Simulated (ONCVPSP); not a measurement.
## Run report: Pa, pseudopotential generation (part 2 of 2)

Continued. System: protactinium (Pa, Z = 91), core [Xe] 4f14 5d10 6s2, reference valence 5f2 6p6 6d1 7s1.75 7p0.25, valence charge 11. Method: ONCV potential, LDA (Perdew-Wang 92), fully relativistic, made with ONCVPSP 4.0.1.

## Output (extracts), continued
```
   n   l kap    f        eae           eps        diff
   1   0  -1  2.0000-4142.02082598
   2   0  -1  2.0000 -770.36808824
   2   1  -2  4.0000 -609.43380600
   2   1   1  2.0000 -742.60731848
   3   0  -1  2.0000 -193.67950212
   3   1  -2  4.0000 -150.48218515
   3   1   1  2.0000 -181.07284020
   3   2  -3  6.0000 -124.18631900
   3   2   2  4.0000 -130.42994590
   4   0  -1  2.0000  -48.93250853
   4   1  -2  4.0000  -35.34096008
   4   1   1  2.0000  -43.28039725
   4   2  -3  6.0000  -24.84795961
   4   2   2  4.0000  -26.31191204
   4   3  -4  8.0000  -12.60317166
   4   3   3  6.0000  -12.98059754
   5   0  -1  2.0000  -10.78068971
   5   1  -2  4.0000   -6.74511071
   5   1   1  2.0000   -8.60492892
   5   2  -3  6.0000   -3.29523457
   5   2   2  4.0000   -3.56890713
   6   0  -1  2.0000   -1.67791972
   5   3  -4  1.1429   -0.07703098   -0.07753737   -5.06E-04
   5   3   3  0.8571   -0.10272586   -0.10272085    5.01E-06
   6   1  -2  4.0000   -0.75189404   -0.75210670   -2.13E-04
   6   1   1  2.0000   -1.05504443   -1.05545053   -4.06E-04
   6   2  -3  0.6000   -0.08565914   -0.08561072    4.84E-05
   6   2   2  0.4000   -0.10282973   -0.10279153    3.82E-05
   7   0  -1  2.0000   -0.15887891   -0.15878421    9.47E-05
   7   1  -2  0.0000   -0.04065935   -0.04065935    0.00E+00
   7   1   1  0.0000   -0.06211998   -0.06211998    0.00E+00

    Total energies and differences
      AE_ref= -2.72881908E+04  AE_tst= -2.72882188E+04  dif= -2.79E-02
      PS_ref= -2.90077161E+01  PS_tst= -2.90356295E+01  dif= -2.79E-02
      PSP excitation error= -1.37E-05

Test configuration 2

   n   l kap    f        eae           eps        diff
   1   0  -1  2.0000-4142.24265743
   2   0  -1  2.0000 -770.58875152
   2   1  -2  4.0000 -609.65445082
   2   1   1  2.0000 -742.82813255
   3   0  -1  2.0000 -193.89969931
   3   1  -2  4.0000 -150.70237312
   3   1   1  2.0000 -181.29306536
   3   2  -3  6.0000 -124.40649424
   3   2   2  4.0000 -130.65013424
   4   0  -1  2.0000  -49.15276699
   4   1  -2  4.0000  -35.56122266
   4   1   1  2.0000  -43.50065553
   4   2  -3  6.0000  -25.06820403
   4   2   2  4.0000  -26.53215769
   4   3  -4  8.0000  -12.82336917
   4   3   3  6.0000  -13.20079426
   5   0  -1  2.0000  -11.00080358
   5   1  -2  4.0000   -6.96526515
   5   1   1  2.0000   -8.82505280
   5   2  -3  6.0000   -3.51547693
   5   2   2  4.0000   -3.78912673
   6   0  -1  2.0000   -1.89884684
   5   3  -4  1.1429   -0.29574012   -0.29447565    1.26E-03
   5   3   3  0.8571   -0.32185121   -0.31995219    1.90E-03
   6   1  -2  4.0000   -0.97188384   -0.97152378    3.60E-04
   6   1   1  2.0000   -1.27581633   -1.27501789    7.98E-04
   6   2  -3  0.6000   -0.28671205   -0.28694432   -2.32E-04
   6   2   2  0.4000   -0.30700977   -0.30720897   -1.99E-04
   7   0  -1  1.0000   -0.34486967   -0.34518591   -3.16E-04
   7   1  -2  0.0000   -0.19142926   -0.19142926    0.00E+00
   7   1   1  0.0000   -0.22640358   -0.22640358    0.00E+00

    Total energies and differences
      AE_ref= -2.72881908E+04  AE_tst= -2.72879687E+04  dif=  2.22E-01
      PS_ref= -2.90077161E+01  PS_tst= -2.87854956E+01  dif=  2.22E-01
      PSP excitation error= -1.22E-04

Test configuration 3

   n   l kap    f        eae           eps        diff
   1   0  -1  2.0000-4142.49926608
   2   0  -1  2.0000 -770.84376520
   2   1  -2  4.0000 -609.90943242
   2   1   1  2.0000 -743.08334222
   3   0  -1  2.0000 -194.15403406
   3   1  -2  4.0000 -150.95668950
   3   1   1  2.0000 -181.54744081
   3   2  -3  6.0000 -124.66080493
   3   2   2  4.0000 -130.90446541
   4   0  -1  2.0000  -49.40710238
   4   1  -2  4.0000  -35.81554509
   4   1   1  2.0000  -43.75499085
   4   2  -3  6.0000  -25.32249748
   4   2   2  4.0000  -26.78645865
   4   3  -4  8.0000  -13.07759864
   4   3   3  6.0000  -13.45502560
   5   0  -1  2.0000  -11.25471100
   5   1  -2  4.0000   -7.21912417
   5   1   1  2.0000   -9.07894669
   5   2  -3  6.0000   -3.76930679
   5   2   2  4.0000   -4.04295980
   6   0  -1  2.0000   -2.15249256
   5   3  -4  1.1429   -0.54612402   -0.53992722    6.20E-03
   5   3   3  0.8571   -0.57279534   -0.56575021    7.05E-03
   6   1  -2  4.0000   -1.22243437   -1.21952851    2.91E-03
   6   1   1  2.0000   -1.52853072   -1.52396544    4.57E-03
   6   2  -3  0.6000   -0.51225290   -0.51204613    2.07E-04
   6   2   2  0.4000   -0.53600223   -0.53560474    3.97E-04
   7   0  -1  0.0000   -0.54603092   -0.54603092    0.00E+00
   7   1  -2  0.0000   -0.35685959   -0.35685959    0.00E+00
   7   1   1  0.0000   -0.40556277   -0.40556277    0.00E+00

    Total energies and differences
      AE_ref= -2.72881908E+04  AE_tst= -2.72875239E+04  dif=  6.67E-01
      PS_ref= -2.90077161E+01  PS_tst= -2.83402330E+01  dif=  6.67E-01
      PSP excitation error= -4.92E-04

Test configuration 4

   n   l kap    f        eae           eps        diff
   1   0  -1  2.0000-4142.10531944
   2   0  -1  2.0000 -770.45423995
   2   1  -2  4.0000 -609.51996262
   2   1   1  2.0000 -742.69331199
   3   0  -1  2.0000 -193.76476419
   3   1  -2  4.0000 -150.56741890
   3   1   1  2.0000 -181.15814586
   3   2  -3  6.0000 -124.27177446
   3   2   2  4.0000 -130.51544669
   4   0  -1  2.0000  -49.01766410
   4   1  -2  4.0000  -35.42612368
   4   1   1  2.0000  -43.36555684
   4   2  -3  6.0000  -24.93315698
   4   2   2  4.0000  -26.39711132
   4   3  -4  8.0000  -12.68827983
   4   3   3  6.0000  -13.06570545
   5   0  -1  2.0000  -10.86582566
   5   1  -2  4.0000   -6.83041398
   5   1   1  2.0000   -8.69010385
   5   2  -3  6.0000   -3.38101062
   5   2   2  4.0000   -3.65458331
   6   0  -1  2.0000   -1.76454787
   5   3  -4  1.1429   -0.15921069   -0.16196741   -2.76E-03
   5   3   3  0.8571   -0.18558213   -0.18781216   -2.23E-03
   6   1  -2  4.0000   -0.83338072   -0.83604507   -2.66E-03
   6   1   1  2.0000   -1.13986839   -1.14269969   -2.83E-03
   6   2  -3  0.0000   -0.14284965   -0.14284965    0.00E+00
   6   2   2  0.0000   -0.16304378   -0.16304378    0.00E+00
   7   0  -1  2.0000   -0.20240814   -0.20256081   -1.53E-04
   7   1  -2  0.6667   -0.06773035   -0.06788278   -1.52E-04
   7   1   1  0.3333   -0.09435924   -0.09455898   -2.00E-04

    Total energies and differences
      AE_ref= -2.72881908E+04  AE_tst= -2.72881599E+04  dif=  3.09E-02
      PS_ref= -2.90077161E+01  PS_tst= -2.89762816E+01  dif=  3.14E-02
      PSP excitation error= -4.96E-04
```

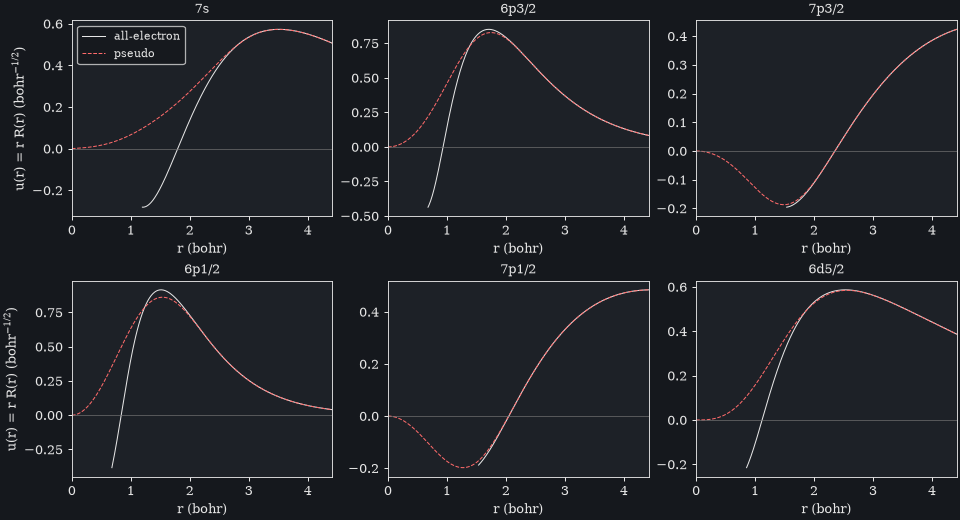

*All-electron valence functions (solid) with their pseudo partners (dashed). The innermost oscillations of some all-electron curves aren't drawn. Reference configuration 5f2 6p6 6d1 7s1.75 7p0.25.*

- Matching radii: 7s at 3.35 bohr; 6p3/2 at 2.45 bohr; 7p3/2 at 2.45 bohr; 6p1/2 at 2.45 bohr; 7p1/2 at 2.45 bohr; 6d5/2 at 3.40 bohr. The curves merge smoothly, so the plot gives these only roughly.
- Nodes of the pseudo-waves: 7s has no node; 6p3/2 has no node; 7p3/2 has a node at about 2.4 bohr; 6p1/2 has no node; 7p1/2 has a node at about 2.0 bohr; 6d5/2 has no node. A node in 7p3/2 and 7p1/2 is expected, since a lower shell of the same l is also in the valence and the two must stay orthogonal. The potential isn't sound: its ghost test gives GHOST(-) flagged for s at -852.2 eV, s at -265.9 eV, s at -12.2 eV, p3/2 at -373.7 eV, d5/2 at -83.0 eV; GHOST(+) flagged for p3/2 at 116.4 eV (flags above 300 eV left out) (the first five of each kind).

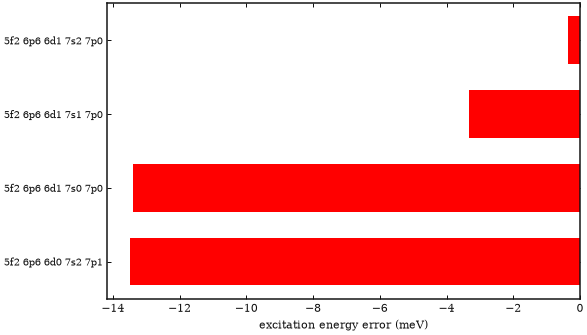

*Errors, all-electron minus pseudo, of the energies of valence configurations relative to the unpolarised reference 5f2 6p6 6d1 7s1.75 7p0.25.*

- Worst configuration: 5f2 6p6 6d0 7s2 7p1 (neutral): the error is -13 meV on an all-electron energy of +0.84 eV relative to the reference, or 1.6 %.
- Configurations within 10 meV and within 50 meV: 2 and 4 of 4.

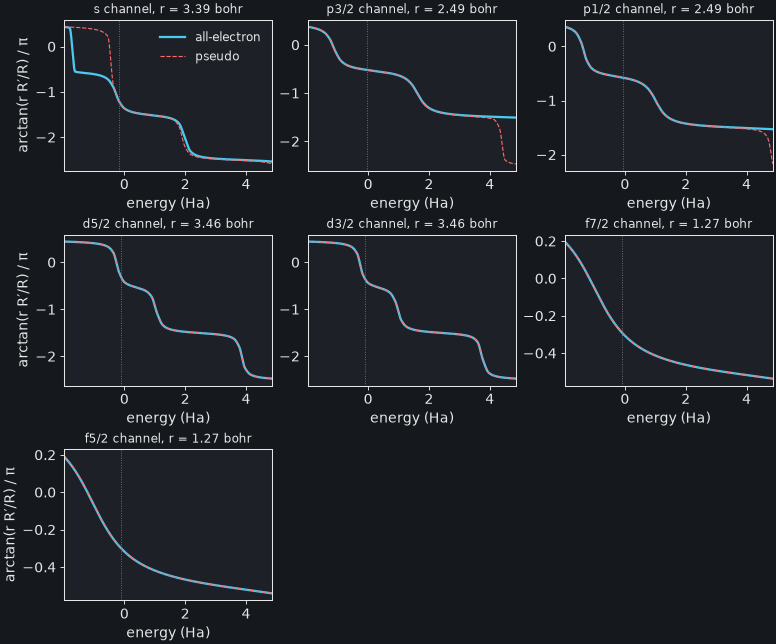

*Unwrapped phase arctan(r R′/R) in units of π against energy, all-electron (solid) and pseudo (dashed); the pseudo phase is matched to the all-electron one at the reference energy. Here R(r) is the radial function. A near-vertical step is a level narrower than the spacing of the points behind the curves. The dotted line marks the reference energy of the channel.*

- Range over which the phases agree within 0.05 rad: s: between about -0.3 and 1.6 Ha; p3/2: up to about 3.6 Ha; p1/2: up to about 4.0 Ha; d5/2: over the whole range drawn; d3/2: over the whole range drawn; f7/2: over the whole range drawn; f5/2: over the whole range drawn.
- First channel to depart above its reference energy: the s channel: its phase error passes 0.05 rad 1.8 Ha above its reference energy, against 3.7 Ha for p3/2.
- Ghost states: Going away from the reference energies, the phases part by more than π/2 in: s at about -0.5 Ha (below its reference energy, pseudo phase higher, at the flagged ghost); p3/2 at about 4.4 Ha (above its reference energy, pseudo phase lower, at the flagged ghost); p1/2 at about 4.8 Ha (above its reference energy, pseudo phase lower). Such a step is either a state that only one of the two atoms has or an ordinary level shifted in energy. The separate test gives: GHOST(-) flagged for s at -852.2 eV, s at -265.9 eV, s at -12.2 eV, p3/2 at -373.7 eV, d5/2 at -83.0 eV; GHOST(+) flagged for p3/2 at 116.4 eV (flags above 300 eV left out) (the first five of each kind). The other bound ghosts lie below the range of the plot.

## Key numbers

- outcome: generated, with a ghost state
- cutoffs needed: 59 Ha and 161 Ha (the cutoffs at which the residual kinetic energy of the hardest occupied pseudo-wave falls to 1 and 0.1 mHa per electron)
- ghost test: GHOST(-) flagged for s at -852.2 eV, s at -265.9 eV, s at -12.2 eV, p3/2 at -373.7 eV, d5/2 at -83.0 eV; GHOST(+) flagged for p3/2 at 116.4 eV (flags above 300 eV left out) (the first five of each kind)
- largest excitation error: -13 meV (all-electron minus pseudo) for 5f2 6p6 6d0 7s2 7p1, out of 4 test configurations
- rms error of d²Exc/dni dnj: 6.94 mHa without and 2.17 mHa with the model core
- range over which the phases arctan(r R′/R) at the test radius agree within 0.05 rad (a looser test near the poles than one of phase shifts): s: between about -0.3 and 1.6 Ha; p3/2: up to about 3.6 Ha; p1/2: up to about 4.0 Ha; d5/2: over the whole range computed; d3/2: over the whole range computed; f7/2: over the whole range computed; f5/2: over the whole range computed
- hardware: 1 CPU thread, shared host
- wall time: 9.7 s

## Notes

The potential has a bound ghost state, so it can't be used as it stands. The scattering phases part by more than π/2 and stay apart in p3/2 from about 4.4 Ha: a level there is either far displaced or one that only the pseudo-atom has.
